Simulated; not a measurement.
# Rb: one candidate structure

Where does Rb go from the start given, black phosphorus type (Cmce, No. 64)?

Method: DFT r2SCAN, scalar-relativistic, plane waves, PAW.

### 1 The starting structure

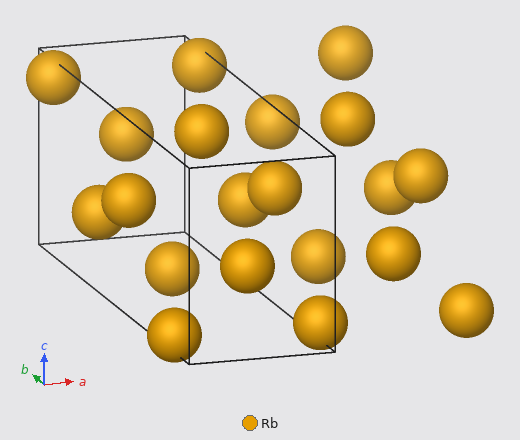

Start, viewed slightly off an axis; rubidium amber. 2×1×1 cells are drawn. The cell drawn here is the conventional one.

Structure file:

```
CELL_PARAMETERS angstrom
2.82259 -8.95382 0.00000
2.82259 8.95382 0.00000
0.00000 0.00000 7.47004
ATOMIC_POSITIONS crystal
Rb 0.09800 0.90200 0.91000
Rb 0.59800 0.40200 0.59000
Rb 0.90200 0.09800 0.09000
Rb 0.40200 0.59800 0.41000
```

### 2 A first look at the start

input.yaml reads:

```yaml
crystal:
  lattice:
    - [2.8225851226, -8.9538198753, 0.0]
    - [2.8225851226, 8.9538198753, 0.0]
    - [0.0, 0.0, 7.4700440103]
  atoms:
    - { symbol: Rb, position: [0.098, 0.902, 0.91] }
    - { symbol: Rb, position: [0.598, 0.402, 0.59] }
    - { symbol: Rb, position: [0.902, 0.098, 0.09] }
    - { symbol: Rb, position: [0.402, 0.598, 0.41] }
basis:
  ecutwfc: 500
kpoints:
  mp_grid: { grid: [4, 4, 4] }
hamiltonian:
  xc: r2scan
scf:
  occupations: { method: gaussian, width: 0.1 }
  lower_state_search: "off"
output:
  forces: true
  stress: true
  eigenvalues: true
```

The program printed (excerpt; [...] marks lines left out):

```text
Warning: RAYON_NUM_THREADS=1 ignored (pool sized by the plan → 1); use --threads N
[...]
Pseudopotentials: kind: paw
Pseudopotential: Rb, paw, valence charge 9, recommended cutoff 500 eV (meta_gga), Rb.paw
Functional definition: r2SCAN
[...]
Crystal: 4 atoms, lattice volume = 377.580 Å³
Basis set: ecut = 500 eV, 9585 PW (Γ), exchange–correlation on 288×288×240 points (64 copies of the dense FFT grid, shifted against one another)
Bands: 22, of which v1, the nominal top of the filled ones, is band 18 counted from 1 (17 counted from 0)
Symmetry: 8 space group operations
Space group: Cmce (ITA 64), of the structure as read, at distance tolerance 7.2e-5 Å
k-points: 21 of 64
[...]
SCF converged after 10 iterations
Free energy (F): -13110.557512 eV
[...]
E sigma→0 (E₀):  -13110.542813 eV
Entropy (-TS):   -0.029397 eV (-7.349 meV/atom)
Fermi energy:    1.966180 eV
[...]
--- Forces (eV/Å), atoms counted from 1 ---
  atom   1  Rb     0.00000000    -0.39167274     0.51014321
  atom   2  Rb     0.00000000    -0.39167274    -0.51014321
  atom   3  Rb     0.00000000     0.39167274    -0.51014321
  atom   4  Rb    -0.00000000     0.39167274     0.51014321
[...]
--- Stress (GPa, compression-positive) ---
        1.017311       0.000000       0.000000
        0.000000       0.360777       0.000000
        0.000000       0.000000       0.484163
  P = ⅓ Tr σ = 0.6208 GPa (6.208 kbar)
--- Band table (eV; the first three rows and the last of 21) ---
[... band rows left out ...]
[...]
```

Wall time 68 s (1 thread of an x86-64 CPU, shared host); peak memory 2.1 GiB.

Read-out: pressure 0.6 GPa, largest force 0.64 eV/Å, gap on this mesh none (metal). Stress or forces are large, so a loose relaxation on a coarse mesh comes first.

(Continued in part 2 of 3.)
